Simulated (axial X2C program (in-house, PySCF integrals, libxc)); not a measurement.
## SgSi: relativistic diatomic calculation

SgSi, single determinant with Ω = 1. Computed at this level: PBE0, two-component X2C with atomic mean-field Coulomb and Gaunt terms, Sg dyall-cv3z, Si dyall-v3z (cores contracted) (axial X2C program (in-house, PySCF integrals, libxc)).

## Summary

- outcome: converged
- bond length rₑ: 2.272 Å
- ωₑ: 444.6 cm⁻¹
- energy at the minimum: −40956.76247 hartree
- depth below the fragments: 3.19 eV
- hardware: 2 threads of Intel Xeon (Sapphire Rapids), 176 GiB of memory available, shared host
- wall time: 33 s (CPU time 67 s)

## The input
```
{"zs": [106, 14], "q": 0, "bas": ["dyall-cv3z", "dyall-v3z"], "levels": ["PBE0", "HF", "TPSSh", "BP86", "PBE50"], "cc": true, "r0": 2.59, "thr": -2.0, "nmax": 140}
```

The line is the task of a batch: nuclear charges, charge, bases, the levels to run, a first guess of the distance and further settings. This report covers PBE0 with spin-orbit coupling. The log is that of the reference distance 2.284 Å.

Launched within a batch (the task file carries these settings):
```bash
python <driver script> task.json out
```

## Output
```
two-component X2C + atomic mean field  PBE0
basis functions 268  fitting functions 1240  grid points 5083
iter        total energy     max residual
   1     -40956.726065517     5.77e+00
   2     -40956.762408943     2.00e-03
   3     -40956.762394694     1.19e-03
   4     -40956.762412647     8.18e-04
   5     -40956.762423101     4.80e-04
   6     -40956.762426390     8.29e-05
   7     -40956.762426512     2.27e-05
   8     -40956.762426538     1.67e-05
   9     -40956.762426568     6.89e-06
  10     -40956.762426580     2.41e-06
  11     -40956.762426581     1.16e-06
converged
one-electron -55891.16621746  Coulomb 15305.48737648  exact exchange -162.68388854  xc functional -501.21802374  nuclear repulsion 343.82617382  atomic mean-field constant -51.00784714
```

## The points of the curve

```csv
R (Å),E (hartree),"dipole (D; origin at the first atom, positive when the second is positive)",highest filled (eV),lowest empty (eV)
1.987,−40956.718298,−2.21,−5.86,−2.97
2.078,−40956.744938,−2.37,−5.73,−2.97
2.147,−40956.755964,−2.45,−5.63,−2.96
2.216,−40956.761297,−2.51,−5.54,−2.97
2.284,−40956.762427,−2.55,−5.46,−2.98
2.364,−40956.760010,−2.58,−5.40,−3.00
2.444,−40956.754970,−2.59,−5.35,−3.04
2.547,−40956.746274,−2.59,−5.31,−3.09
2.672,−40956.734158,−2.59,−5.26,−3.14
2.855,−40956.716430,−2.60,−5.20,−3.20
3.106,−40956.695569,−2.58,−5.15,−3.24
3.426,−40956.677104,−2.38,−5.16,−3.25
```

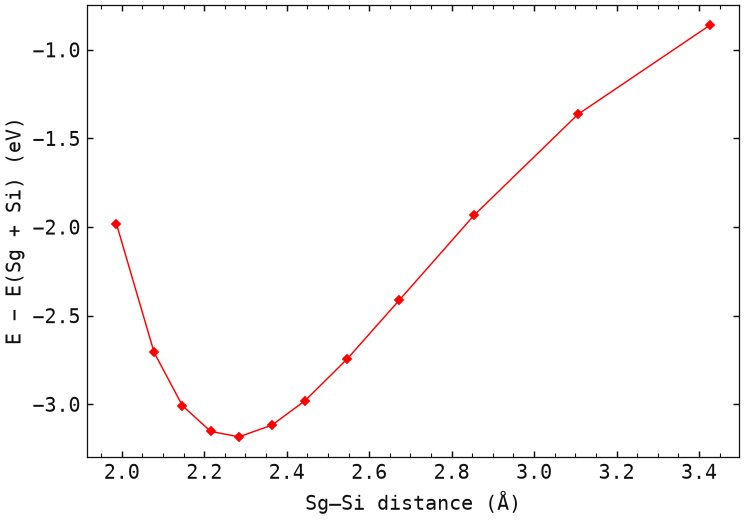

**Figure 1.** Energy at 12 bond lengths, for one set of occupations held fixed; the line joins the points. A polynomial of degree 6 through 9 points gives rₑ = 2.272 Å, ωₑ = 444.6 cm⁻¹, ωₑxₑ = 2.1 cm⁻¹ and Bₑ = 0.1289 cm⁻¹. The minimum lies 3.19 eV below Sg + Si, each computed as one determinant at the same level.

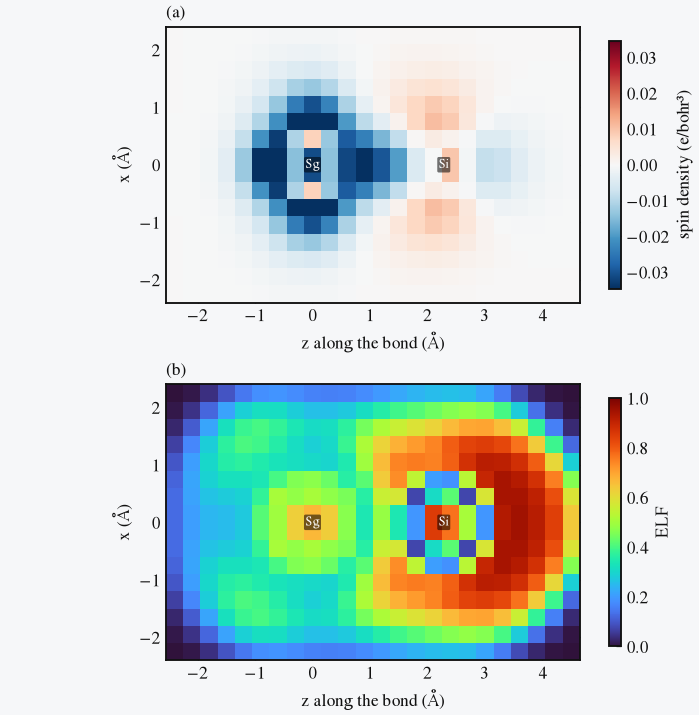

**Figure 2.** (a) spin density; (b) electron localisation function, in a plane that holds the axis, at 2.28 Å, on points 0.3 Å apart (one half computed, the other mirrored); the structure near the nuclei is finer than these points.

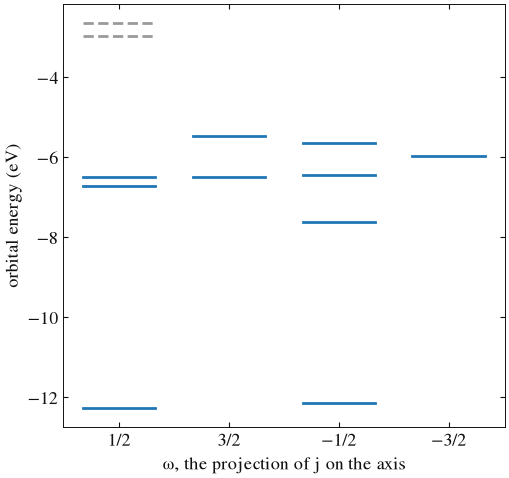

**Figure 3.** Orbital energies near the frontier at 2.28 Å, filled (solid) and empty (dashed). The highest filled spinor (3/2; 51 % Sg d, 40 % Si p) lies at −5.46 eV, the lowest empty one (1/2; 47 % Sg d, 24 % Si p) at −2.98 eV.
